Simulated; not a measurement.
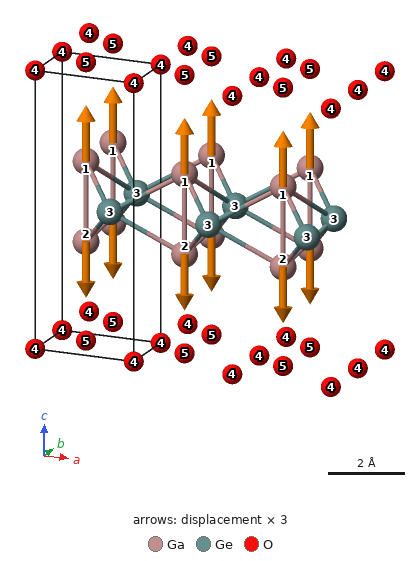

A relaxation of crystalline Ga₂GeO₂ (a generated structure, set up in P-6m2) (coarse preliminary run). The starting structure is drawn; orange arrows show the displacements (the part carried along by the change of the cell is left out), magnified 3 times.

A ball-and-stick model of the cell of the calculation, repeated 3 × 2 × 1 with one cell outlined, seen slightly off an axis.

Method: DFT PBE, scalar-relativistic, plane waves, PAW.

Input
```yaml
crystal:
  lattice:
    - [3.50087066, 0.0, 0.0]
    - [-1.75043533, 3.03184293, 0.0]
    - [0.0, 0.0, 7.453805]
  atoms:
    - { symbol: Ga, position: [0.33333333, 0.66666667, 0.64424093] }
    - { symbol: Ga, position: [0.33333333, 0.66666667, 0.35575907] }
    - { symbol: Ge, position: [0.66666667, 0.33333333, 0.5] }
    - { symbol: O, position: [0.0, 0.0, 0.0] }
    - { symbol: O, position: [0.33333333, 0.66666667, 0.0] }
basis:
  ecutwfc: 420
kpoints:
  mp_grid: { grid: [6, 6, 4] }
hamiltonian:
  xc: pbe
scf:
  occupations: { method: gaussian, width: 0.1 }
  lower_state_search: "off"
output:
  forces: true
  stress: true
  eigenvalues: true
relax:
  adjacent_minimum: "off"
  f_tol: 0.04
  max_steps: 70
  cell: { stress_tol: 0.4 }
```

Launched with:
```bash
dft run input.yaml --threads 1 --pin off --max-ram 2560MiB --backend cpu --events-out ev --progress --plain --runs-dir out
```

Which element moves most?

Gallium: up to 0.50 Å, against 0.00 Å for germanium.

Describe the change and its energy.

After 9 accepted moves (12 points after the start) the energy has fallen by 5.456 eV per cell of the calculation. Largest force component: 8.5 eV/Å at the start, 0.019 eV/Å at the end. The pressure goes from 22.55 to −0.05 GPa. At 3 points the geometry stayed and the basis and grid were re-selected for the new cell (energy shift of 55.3 meV per cell of the calculation at most each time). The largest moves relative to the cell, 0.50 Å, are those of Ga1 and Ga2. Ga1 goes along +c. Ge and O stay in place. The volume changes by +6.4 %, with a = b 3.501 → 3.871 Å (+10.6 %), c 7.454 → 6.484 Å (−13.0 %). Near-neighbour distances that change, for instance: Ga1–O5 2.652 → 1.805 Å, Ga1–Ga2 2.150 → 2.875 Å, Ga1–Ge3 2.289 → 2.657 Å. New near contacts form: Ga1–O5 (2.65 → 1.80 Å), Ga2–O5 (2.65 → 1.80 Å). Near contacts open: Ga1–Ga2 (2.15 → 2.87 Å). Among the angles between lasting bonds that change: Ga1–Ge3–Ga2 56.0° → 65.5°, Ga1–Ge3–Ga1 99.7° → 93.5°, Ge3–Ga1–Ge3 99.7° → 93.5°. The space group stays P-6m2 (No. 187).

Limits of the set-up: without a dispersion correction the spacing of layers or molecules that only dispersion holds together is unreliable.

Timing: the PBE cell relaxation behind this (5 atoms in its input) took 2.6 min of wall time on one thread of Intel Xeon at 2.5 GHz (Skylake/Cascade Lake), with a peak memory of 0.39 GiB. The host was shared, so the time is rough. The program was a development build.
